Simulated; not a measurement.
# Calculations on ZrH3SOCl3

### Relaxation

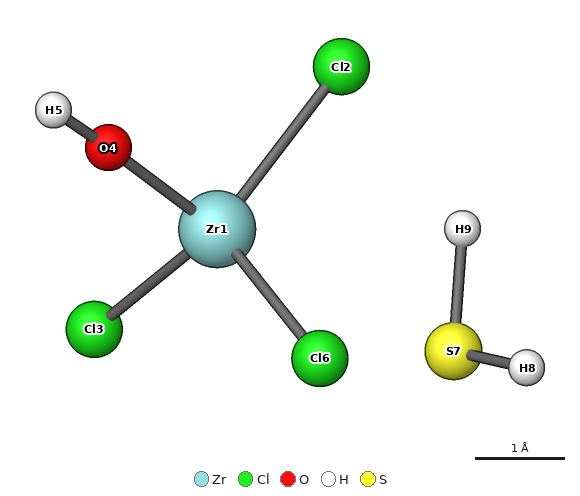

ZrH3SOCl3, before the relaxation. A ball-and-stick model, seen from a free direction.

The run was meant to prepare an end point of a later path (reaction) calculation, from a guessed geometry; whether the relaxed structure still is that end point isn't judged here.

All numbers below come from RKS BLYP/def2-SVP.

Input
```yaml
crystal:
  periodic: [false, false, false]
  atoms:
    - { symbol: Zr, position_ang: [-0.122755, 0.029173, -0.116551] }
    - { symbol: Cl, position_ang: [-0.203809, 0.099966, 2.370955] }
    - { symbol: Cl, position_ang: [1.992965, 0.521294, -1.070941] }
    - { symbol: O, position_ang: [-1.21898, 1.49045, -0.635714] }
    - { symbol: H, position_ang: [-1.800975, 2.200995, -0.948333] }
    - { symbol: Cl, position_ang: [-1.194166, -1.85832, -1.082283] }
    - { symbol: S, position_ang: [1.861485, -2.777016, 1.373729] }
    - { symbol: H, position_ang: [0.779207, -3.601163, 1.27802] }
    - { symbol: H, position_ang: [1.257027, -2.018979, 2.364519] }
basis:
  gaussian: { orbitals: def2-SVP }
hamiltonian:
  xc: blyp
relax:
  f_tol: 0.03
  max_steps: 50
output:
  orbitals: {}
```

Launched with:
```bash
dft run input.yaml --threads 4 --pin off --max-ram 5120MiB --backend cpu --events-out ev --progress --plain --runs-dir out
```

What does the optimiser find from here?

After 17 accepted moves (21 points after the start) the energy has fallen by 0.174 eV. Largest force component: 0.93 eV/Å at the start, 0.0039 eV/Å at the end. The line search rejected the trial steps at points 5, 8, 12, 16 of the run, counted from 0. The forces were under the threshold at step 7 (counted from 0), but the run went on from there. The largest move after the best rigid fit is that of H9, 0.95 Å. Largest moves by element: H 0.95 Å, S 0.65 Å, Cl 0.43 Å, Zr 0.21 Å, O 0.15 Å. Among the contacts that change: Zr1–S7 3.746 → 3.068 Å, Zr1–Cl2 2.490 → 2.398 Å, Zr1–Cl3 2.373 → 2.398 Å, Zr1–Cl6 2.376 → 2.398 Å. New bonds form, among them: Zr1–S7 (3.75 → 3.07 Å). Bond angles that change, for instance: Cl3–Zr1–Cl6 113.8° → 118.2°, Cl3–Zr1–O4 104.2° → 100.5°, O4–Zr1–Cl6 103.9° → 100.5°. Cost: 50 s on 4 threads of Arm Neoverse V1, on a shared host, peak memory 0.21 GiB.

History of the run:

```csv
step,"E − E(0), eV","largest force component, eV/Å",note
0,0.0000,0.9292,
1,-0.0556,0.6652,
2,-0.0923,0.8696,
3,-0.1348,0.3751,
4,-0.1433,0.1351,
5,-0.1423,0.6666,rejected
6,-0.1478,0.0534,
7,-0.1512,0.0283,
8,-0.1504,0.3371,rejected
9,-0.1535,0.0835,
10,-0.1553,0.1889,
11,-0.1573,0.2541,
12,-0.1488,0.4924,rejected
13,-0.1626,0.0561,
14,-0.1661,0.0363,
15,-0.1681,0.2582,
16,-0.1653,0.3079,rejected
17,-0.1708,0.1115,
18,-0.1726,0.0071,
19,-0.1728,0.1335,
20,-0.1731,0.0638,
21,-0.1735,0.0039,
```

The structure at the end:

```xyz
9

Zr   -0.1634   -0.1313    0.0174
Cl   -0.6321    0.0329    2.3631
Cl    2.0625    0.4587   -0.6521
O    -1.1359    1.3683   -0.6451
H    -1.6336    2.1277   -0.9861
Cl   -1.2615   -1.9144   -1.1517
S     1.4515   -2.5845    0.9050
H     0.5390   -3.2037    1.7086
H     2.1234   -2.0673    1.9741
```

The end point in the same view:

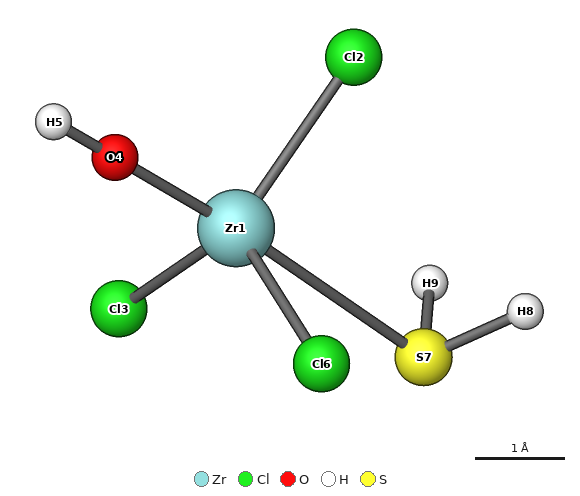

Limits of the set-up: the start holds two separate molecules, 2.6 Å apart at their closest, whose relative position is a soft coordinate and is computed without a dispersion correction.

### Relaxation

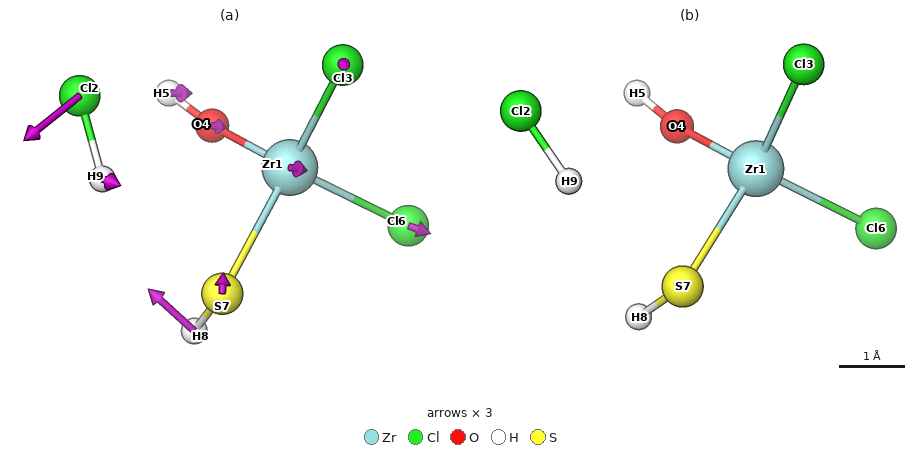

The structure of ZrH3SOCl3 before (left) and after (right) a relaxation, at one scale. The purple arrows give the displacements, 3 times their true length.

Style: ball-and-stick. Shown at a tilt.

The run was meant to prepare an end point of a later path (reaction) calculation, from a guessed geometry; whether the relaxed structure still is that end point isn't judged here.

Level of theory: RKS BLYP/def2-SVP. Set-up: no spin polarisation; force threshold 0.03 eV/Å; at most 50 steps.

Question: Summarise the run.

Answer: Over 7 accepted moves (8 points after the start) the energy falls by 1.16 kcal/mol. The largest force component goes from 0.71 to 0.017 eV/Å. The line search rejected the trial step at point 3 of the run, counted from 0. Cl2 moves most after the best rigid fit: 0.42 Å. Largest moves by element: Cl 0.42 Å, H 0.33 Å, Zr 0.12 Å, S 0.11 Å, O 0.09 Å. Some distances before and after: Zr1–S7 2.540 → 2.506 Å, Cl2–H9 1.345 → 1.319 Å, Zr1–Cl3 2.371 → 2.367 Å. Bond angles that change, for instance: Cl6–Zr1–S7 106.0° → 108.7°, O4–Zr1–Cl6 105.1° → 107.6°, Zr1–O4–H5 164.7° → 167.1°.

Limits of the set-up: the start holds two separate molecules, 2.6 Å apart at their closest, whose relative position is a soft coordinate and is computed without a dispersion correction.

### Path

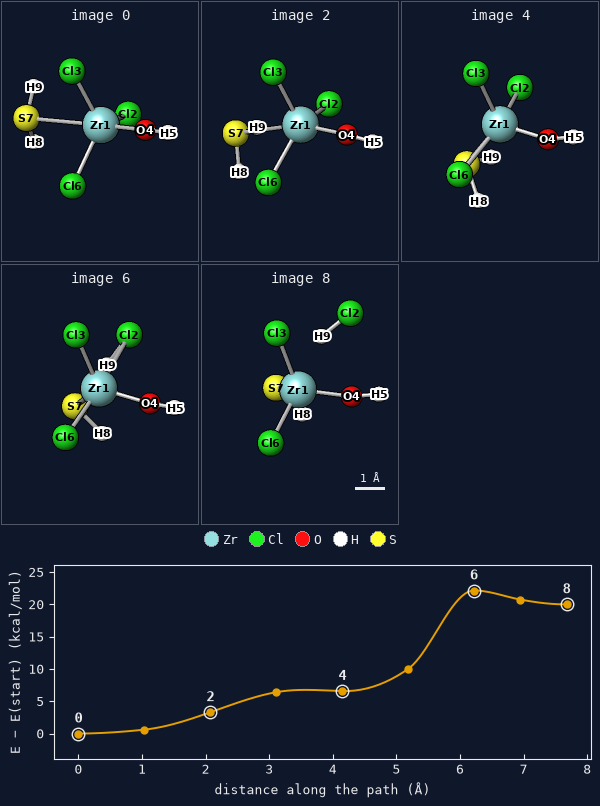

A search for the minimum-energy path of ZrH3SOCl3 by the nudged elastic band. Images are numbered from 0 (start) to 8 (end). A ball-and-stick model, seen from a free direction.

The calculation used RKS BLYP/def2-SVP. Settings: 7 movable images; climbing image; force threshold 0.05 eV/Å; iteration limit 60; starting path through a guess of the saddle point.

Q: Read off the barrier and say what moves.

A: The energy climbs by 22.2 kcal/mol to image 6 and then falls by 2.1 kcal/mol, so the end point sits at +20.0 kcal/mol. Breaking: S7–H9 (1.36 → 1.85 at the top → 2.45 Å), Zr1–Cl2 (2.40 → 2.89 at the top → 4.11 Å). Forming: Cl2–H9 (3.49 → 1.46 at the top → 1.32 Å). The band is converged. At the top, the vibrational analysis gives one imaginary mode (145i cm⁻¹), as a transition state must have.
